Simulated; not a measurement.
```xyz
13

Zn   -0.5139    0.0240   -0.3115
C     1.2246   -0.4698    0.8208
C    -2.0091   -0.9682   -1.0586
O    -0.0746    1.9764   -0.3408
C     0.9662    1.6415    0.3149
H     0.6910   -0.8959    1.6775
H     1.5132   -1.2818    0.1423
H     2.1481   -0.0369    1.1977
H    -2.9386   -0.4137   -0.9155
H    -2.1092   -1.9504   -0.5934
H    -1.8607   -1.1091   -2.1319
H     1.9407    1.6253   -0.1919
H     1.0225    1.8583    1.3904
```

A transition-state structure; geometry: PBE0-D4/def2-TZVP.

These are results of an electronic-structure code, RKS PBE0-D4/def2-TZVPP, not measurements.

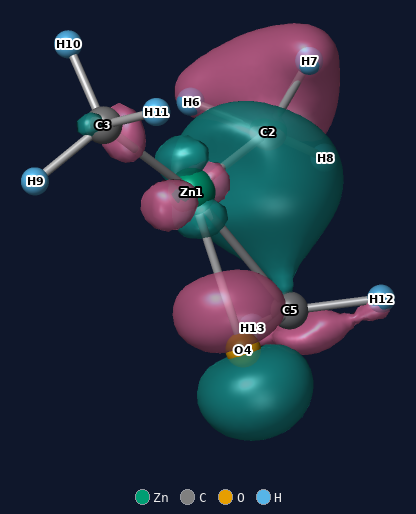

C$_{3}$H$_{8}$OZn. One frontier orbital at ±0.15 Å⁻³ᐟ² (teal and pink are the two phases), seen at an oblique angle.

**Which orbital is it: HOMO or LUMO?**

The HOMO, at −7.08 eV. Its weight (Hirshfeld) is mainly on C2 (about 35 %), O4 (about 25 %), Zn1 (about 15 %) and C5 (about 10 %).

Run time: the PBE0-D4/def2-TZVPP run behind this (13 atoms in its input) took 4.3 s of wall time on 4 threads of AMD EPYC 7R13. The command was `dft run in.yaml --threads 4 --pin off --events-out ev --progress --plain --max-ram 66560MiB --backend cpu`. The host was shared, and the program was a development build.
